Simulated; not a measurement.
# Al4CN4O: geometry relaxation (part 1 of 3)

The run: geometry relaxation of Al4CN4O (slab, 10 atoms in the cell). Method and program: DFT PBE+D3(BJ), scalar-relativistic, plane waves, PAW, PAW set soft_1, no spin polarisation.

The input holds or restrains some coordinates. Forces given for the steps count only the free coordinates.

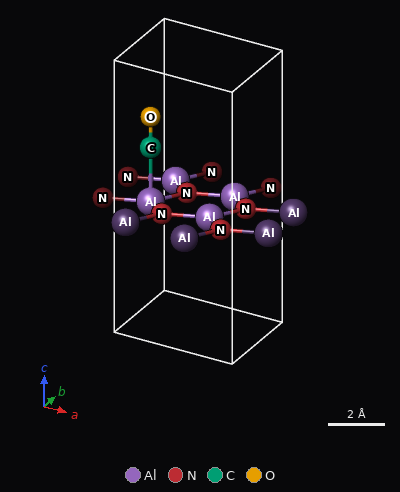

**Figure 1.** The structure as given in the input (ball-and-stick view of the cell of the calculation, with the vacuum cut short, seen slightly off an axis; neighbours outside the cell are drawn fainter). An atom can appear more than once, as a periodic image. Near neighbours in the periodic cell (some may lie outside the picture): Al has 1 C at 2.02 Å and 3 N at 1.80 Å; Al has 3 N at 1.80 Å; N has 3 Al at 1.80 Å; C has 1 Al at 2.02 Å and 1 O at 1.15 Å; O has 1 C at 1.15 Å.

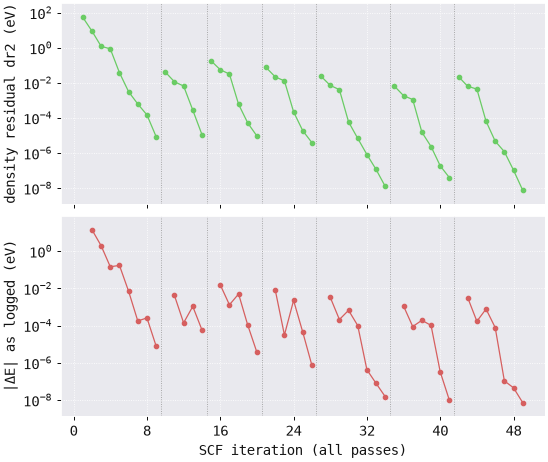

**Figure 2.** Convergence of the self-consistent field: density residual dr2 and size of the energy change against the SCF iteration. The dotted lines part the SCF passes of the relaxation: geometry steps, rejected trials and re-solves on a re-selected basis. The 7 passes take 5 to 9 iterations each, 49 in all.

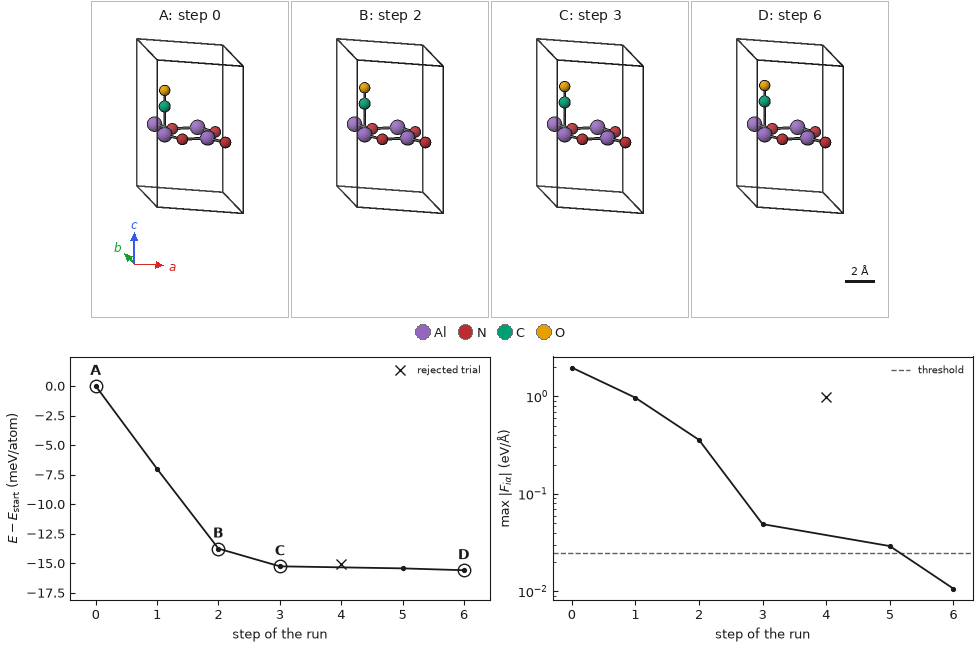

**Figure 3.** Frames of the restrained relaxation (ball-and-stick view of the cell of the calculation, with the vacuum cut short, seen slightly off an axis) above the curves, on which the letters mark them (the first geometry is step 0 here and step 1 in the log).

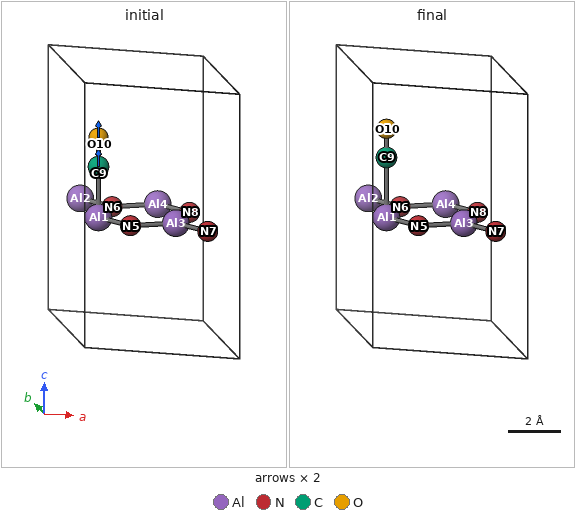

**Figure 4.** Before (left) and after (right) the restrained relaxation, at one scale (ball-and-stick view of the cell of the calculation, with the vacuum cut short, seen slightly off an axis). The blue arrows give the displacements, magnified 2 times. The energy falls by 15.6 meV per atom in 6 geometry steps. Largest force component: 2 eV/Å at the start, 0.011 eV/Å at the end. The line search rejected the trial step at point 4 (counted from 0) and went back. The atom that moves furthest is C9 (0.36 Å). By element the largest moves are C 0.36 Å, O 0.35 Å. N and Al stay in place. The cell stays as it was. Distances before and after: Al1–C9 2.020 → 2.383 Å, C9–O10 1.150 → 1.139 Å. (Atoms are counted from 1 in the order of the input.)

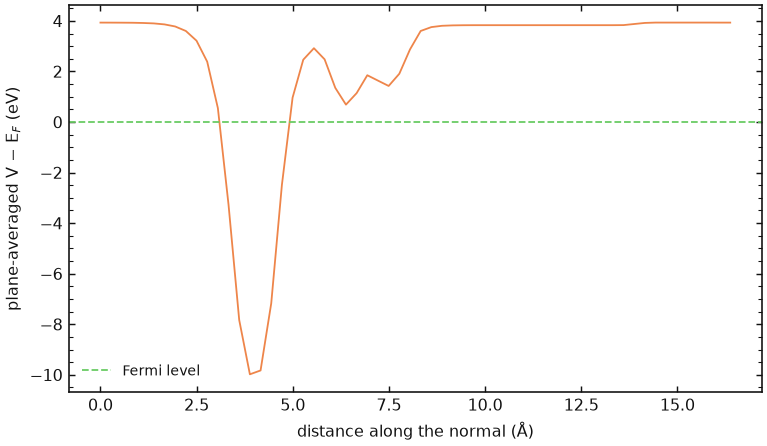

**Figure 5.** Plane average of the electrostatic potential energy of an electron across the cell, from the Fermi level. The vacuum level lies 3.83 eV above the Fermi level on the upper side and 3.93 eV on the lower.

The input that produced these results follows, with the program's output.

### Input file
```yaml
crystal:
  lattice:
    - [6.2421699814, 1.0e-10, 0.0]
    - [-3.1210849907, 5.4058777786, 0.0]
    - [0.0, 0.0, 16.65]
  atoms:
    - { symbol: Al, position: [0.1666666667, 0.3333333333, 0.2402402402] }
    - { symbol: Al, position: [0.1666666667, 0.8333333333, 0.2402402402] }
    - { symbol: Al, position: [0.6666666667, 0.3333333333, 0.2402402402] }
    - { symbol: Al, position: [0.6666666667, 0.8333333333, 0.2402402402] }
    - { symbol: "N", position: [0.3333333333, 0.1666666667, 0.2402402402] }
    - { symbol: "N", position: [0.3333333333, 0.6666666667, 0.2402402402] }
    - { symbol: "N", position: [0.8333333333, 0.1666666667, 0.2402402402] }
    - { symbol: "N", position: [0.8333333333, 0.6666666667, 0.2402402402] }
    - { symbol: C, position: [0.1666666667, 0.3333333333, 0.3615615616] }
    - { symbol: O, position: [0.1666666667, 0.3333333333, 0.4306306306] }
basis:
  ecutwfc: 420
kpoints:
  mp_grid: { grid: [6, 6, 1] }
hamiltonian:
  xc: pbe
  pseudopotentials: { kind: paw, paw: { folder: soft_1 } }
  dispersion: d3bj
scf:
  occupations: { method: gaussian, width: 0.05 }
output:
  forces: true
  eigenvalues: true
relax:
  adjacent_minimum: "off"
  f_tol: 0.025
  max_steps: 16
  constraints: [{ sites: [0, 1, 2, 3, 4, 5, 6, 7] }, { sites: [8, 9], fix: xy }]
efield:
  axis: 3
  dipole_correction: true
  ramp_width: 0.04
```

Command:
```bash
dft run input.yaml --threads 1 --pin off --max-ram 3072MiB --backend cpu --events-out ev --progress --plain --runs-dir out
```

### What the program printed
```
Engine: dft, x86_64-unknown-linux-gnu
Pseudopotentials: kind: paw
Pseudopotential: Al, paw, valence charge 3, recommended cutoff 420 eV (normal), [file]
Pseudopotential: N, paw, valence charge 5, recommended cutoff 420 eV (normal), [file]
Pseudopotential: C, paw, valence charge 4, recommended cutoff 420 eV (normal), [file]
Pseudopotential: O, paw, valence charge 6, recommended cutoff 420 eV (normal), [file]
Functional definition: PBE
  parameter kappa = 0.804
  parameter beta = 0.06672455060314922
  exchange = pbe_x(kappa = kappa, mu = beta*pi^2/3)
  correlation = pbe_c(beta = beta)
Crystal: 10 atoms, lattice volume = 561.844 Å³
Basis set: ecut = 420 eV, 10987 PW (Γ), exchange–correlation on 90×90×240 points (8 copies of the dense FFT grid, shifted against one another)
Bands: 31, of which v1, the nominal top of the filled ones, is band 21 counted from 1 (20 counted from 0)
Symmetry: 6 space group operations
Space group: P3m1 (ITA 156), of the structure as read, at distance tolerance 8.3e-5 Å
k-points: 7 of 36 (time reversal used)
Non-local potential: Al, projectors of the file, l = 0: 2, l = 1: 2, l = 2: 1
Non-local potential: N, projectors of the file, l = 0: 2, l = 1: 2, l = 2: 1
Non-local potential: C, projectors of the file, l = 0: 2, l = 1: 2, l = 2: 1
Non-local potential: O, projectors of the file, l = 0: 2, l = 1: 2, l = 2: 1
PAW form: soft (Blöchl's): semilocal exchange-correlation on the pseudo side does not see the compensation charge
PAW one-centre angular grid: Al, 110 points (default); XC on 64 Gauss nodes
PAW one-centre angular grid: N, 110 points (default); XC on 64 Gauss nodes
PAW one-centre angular grid: C, 110 points (default); XC on 64 Gauss nodes
PAW one-centre angular grid: O, 110 points (default); XC on 64 Gauss nodes
Initial density: superposition of atomic densities (neutral atoms: chi_scale 0, normalization atom)
Initial wavefunctions: pseudopotential atomic-orbital guess
Functional: x = pbe(κ = 0.804, μ = 0.2195149727645171), c = pbe(β = 0.06672455060314922)
SCF iter   1: F=—  HF=-4526.869449 eV  |F-HF|=—  |Δ(HF+E_count)|=         —  Δρ=8.48e-2  dr2=5.44e1  ethr=3.10e-3  p=-0.000 e·Å  D=-8.75e-7 V/Å  ΔV_dip=0.00 eV  dr2_dipole=1.59e-2  V_vac-E_F(+/−)=8.49/8.49 eV  ⟨swp⟩=8.0  Hψ=1251  notcnv=0  defer=2
efield: sawtooth ramp at fractional position 0.8154 (placed from the atoms, in the widest stretch of the axis that holds none; the zero of the levels goes with the place), width 0.0400; the density the first Hamiltonian is built on has a dipole p = -0.000 e·Å; the dipole correction subtracts the counter field D = -8.75e-7 V/Å, which shifts the + side's vacuum level by +0.00 eV against the − side's; the planar-averaged density in the ramp window peaks in size at 1.7e-6 e/Å³
preconditioner: auto → Resta (q_TF=auto, 1.771 Å⁻¹)  ε∞=1.6  [insulator: Δε(μ)=5.959 eV  Ē_g=13.087 eV  σ=0.050 eV  W_gap=1.00  n_scr=50 (ndim 8)  ℏωp=9.9 eV  f_vac=0.634  D(μ)=0.00/eV (n_scr^D=0)  ε∞_Penn≈1.6  vacuum switching on, ρ_ref=1.2e-2 e/Å³]
SCF iter   2: F=—  HF=-4512.681512 eV  |F-HF|=—  |Δ(HF+E_count)|=    1.42e1  Δρ=4.73e-2  dr2=8.92e0  ethr=3.10e-3  p=0.093 e·Å  D=2.98e-2 V/Å  ΔV_dip=-0.50 eV  dr2_dipole=9.91e-2  V_vac-E_F(+/−)=4.15/4.64 eV  ⟨swp⟩=4.6  Hψ=713  notcnv=0  defer=16
SCF iter   3: F=—  HF=-4510.722741 eV  |F-HF|=—  |Δ(HF+E_count)|=    1.96e0  Δρ=1.43e-2  dr2=1.21e0  ethr=3.10e-3  p=-0.095 e·Å  D=-3.06e-2 V/Å  ΔV_dip=0.51 eV  dr2_dipole=3.66e-2  V_vac-E_F(+/−)=5.05/4.54 eV  ⟨swp⟩=3.3  Hψ=513  notcnv=0  defer=19
SCF iter   4: F=—  HF=-4510.577786 eV  |F-HF|=—  |Δ(HF+E_count)|=   1.45e-1  Δρ=1.06e-2  dr2=8.69e-1  ethr=2.87e-3  p=0.169 e·Å  D=5.45e-2 V/Å  ΔV_dip=-0.91 eV  dr2_dipole=1.28e-1  V_vac-E_F(+/−)=3.73/4.64 eV  ⟨swp⟩=3.7  Hψ=466  notcnv=0  defer=24
SCF iter   5: F=—  HF=-4510.405304 eV  |F-HF|=—  |Δ(HF+E_count)|=   1.72e-1  Δρ=2.59e-3  dr2=3.80e-2  ethr=2.07e-3  p=-0.003 e·Å  D=-1.06e-3 V/Å  ΔV_dip=0.02 eV  dr2_dipole=7.82e-4  V_vac-E_F(+/−)=3.93/3.91 eV  ⟨swp⟩=3.0  Hψ=500  notcnv=0  defer=16
SCF iter   6: F=—  HF=-4510.398355 eV  |F-HF|=—  |Δ(HF+E_count)|=   6.95e-3  Δρ=7.30e-4  dr2=3.11e-3  ethr=9.04e-5  p=-0.017 e·Å  D=-5.32e-3 V/Å  ΔV_dip=0.09 eV  dr2_dipole=1.94e-4  V_vac-E_F(+/−)=3.94/3.85 eV  ⟨swp⟩=2.4  Hψ=475  notcnv=0  defer=16
SCF iter   7: F=—  HF=-4510.398531 eV  |F-HF|=—  |Δ(HF+E_count)|=   1.77e-4  Δρ=3.61e-4  dr2=6.25e-4  ethr=7.41e-6  p=-0.027 e·Å  D=-8.80e-3 V/Å  ΔV_dip=0.15 eV  dr2_dipole=7.84e-6  V_vac-E_F(+/−)=3.99/3.85 eV  ⟨swp⟩=2.1  Hψ=299  notcnv=0  defer=16
SCF iter   8: F=—  HF=-4510.398789 eV  |F-HF|=—  |Δ(HF+E_count)|=   2.58e-4  Δρ=1.48e-4  dr2=1.49e-4  ethr=1.49e-6  p=-0.027 e·Å  D=-8.73e-3 V/Å  ΔV_dip=0.15 eV  dr2_dipole=1.22e-8  V_vac-E_F(+/−)=3.99/3.85 eV  ⟨swp⟩=2.1  Hψ=343  notcnv=0  defer=16
SCF iter   9: F=-4510.398801 eV  HF=-4510.398797 eV  |F-HF|=3.57e-6  |Δ(HF+E_count)|=   7.97e-6  Δρ=3.83e-5  dr2=8.64e-6  ethr=3.72e-8  p=-0.028 e·Å  D=-9.00e-3 V/Å  ΔV_dip=0.15 eV  dr2_dipole=2.46e-7  V_vac-E_F(+/−)=3.99/3.84 eV  ⟨swp⟩=17.4  Hψ=1615  notcnv=0
SCF 1 converged in 9 iterations: F = -4510.398801 eV  dr2 = 8.64e-6
  greatest PAW one-centre occupation: 0.890 electrons in one spin orbital (limit 2), on the O atom at site 9 (counted from 0), in its partial waves of l = 0
relax step   1: F+E_penalty+E_count = -4510.39880070 eV  Δ(F+E_penalty+E_count) = +0.000e0 eV  max|allowed force component| = 1.980e0 eV/Å  Δτ_max = 0.0000 Å  (9 SCF iters, dr2 threshold 1.56e-5 eV, accepted)
Initial density: handed on by an earlier stage of this run
Initial wavefunctions: those handed on with the density
iter 1 solved again at ethr=9.21e-5 eV; its pass at ethr=3.10e-3 eV (dr2=3.87e-2 eV) is discarded
```

A run of the PBE+D3(BJ) relaxation behind this (10 atoms in its input) needed 91 s (wall time) on one thread of Arm Neoverse V2, with a peak memory of 0.6 GiB. The host was shared, so the time is rough. The program was a development build.
